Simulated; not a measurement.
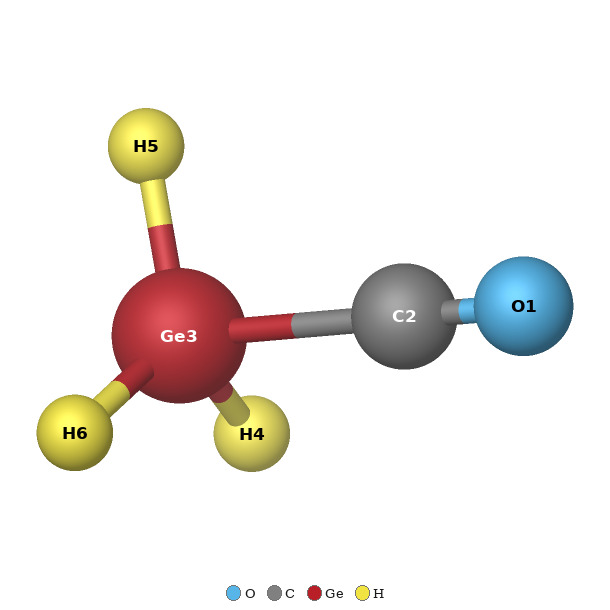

Atoms carry their numbers in the input. State: charge +1, singlet. The computed structure is the end point of a PBE0-D4/def2-TZVP optimisation. No frequency run is at hand to confirm it as a minimum.

Give these bond angles: O1–C2–Ge3, C2–Ge3–H4, H4–Ge3–H5.

| angle | degrees |
| --- | --- |
| O1–C2–Ge3 | 180.0 |
| C2–Ge3–H4 | 97.6 |
| H4–Ge3–H5 | 118.3 |

The PBE0-D4/def2-TZVP run behind this (6 atoms in its input) needed 7 s of wall time on 2 threads of AMD EPYC 9R14. The host was shared with other jobs. The program was a development build.
